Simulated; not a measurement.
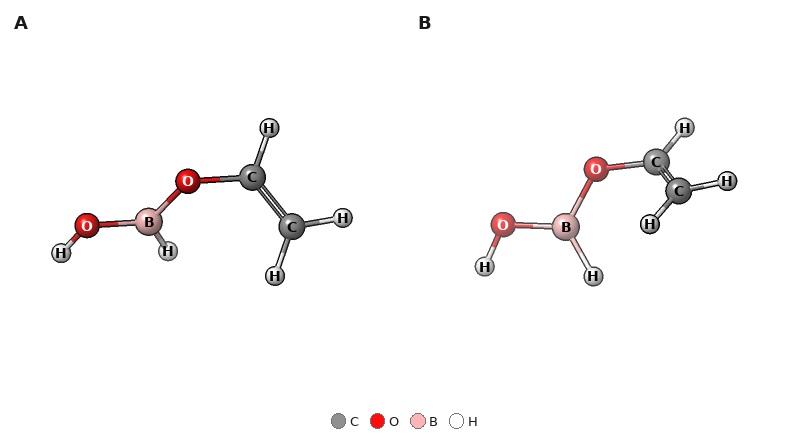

Atoms fade into the background with distance from the viewer. The geometry was computed by an optimisation with PBE0-D4/def2-TZVP.

**How are A and B related: the same structure turned, mirror images, conformers, diastereomers or constitutional isomers?**

They are the same structure, C2H5BO2 (C=COBO), seen from two directions: a rotation takes one into the other. The geometry is chiral (C1), so its mirror image would differ.

Timing: the PBE0-D4/def2-TZVP relaxation behind this (10 atoms in its input) took 33 s of wall time on 2 threads of Arm Neoverse V2. The host was shared, and the program was a development build.
